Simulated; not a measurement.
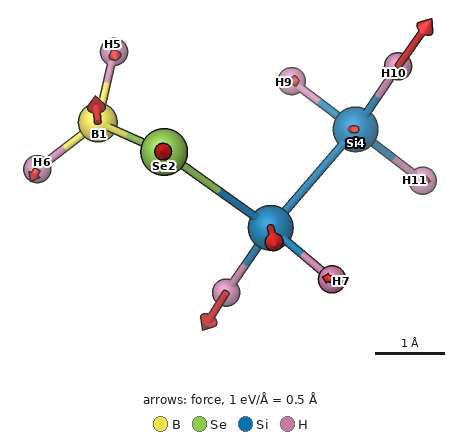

Starting geometry of BSi₂H₇Se (coarse preliminary run) with the computed forces as red arrows. A ball-and-stick model, seen at a tilt.

The start comes from a force field.

Theory: RKS PBE-D4/def2-SVP. Set-up: force threshold 0.03 eV/Å; at most 200 steps.

Q: Is this structure relaxed? If not, where do the atoms go?

A: It isn't relaxed: the largest force vector, on a Si atom, is 2.80 eV/Å. The final displacements have little in common with the starting forces (cosine between the two patterns 0.06). Over 16 geometry steps the energy falls by 25.6 kcal/mol. Largest force component: 2.7 eV/Å at the start, 0.019 eV/Å at the end. The atom that moves furthest after the best rigid fit is an H atom (1.47 Å). Largest moves by element: H 1.47 Å, Se 0.25 Å, B 0.14 Å, Si 0.13 Å. Near-neighbour distances that change, for instance: Si–Si 2.190 → 2.350 Å, H–Si 1.399 → 1.505 Å, H–Si 1.422 → 1.504 Å, Se–Si 2.285 → 2.334 Å. Bond angles that change, for instance: B–Se–Si 89.4° → 97.5°, Se–B–H 123.2° → 116.0°, H–B–H 115.6° → 122.5°. Among other motions, groups turn about B–Se by about 90°. Cost: 21 s on 4 threads of Arm Neoverse V2 (shared host).
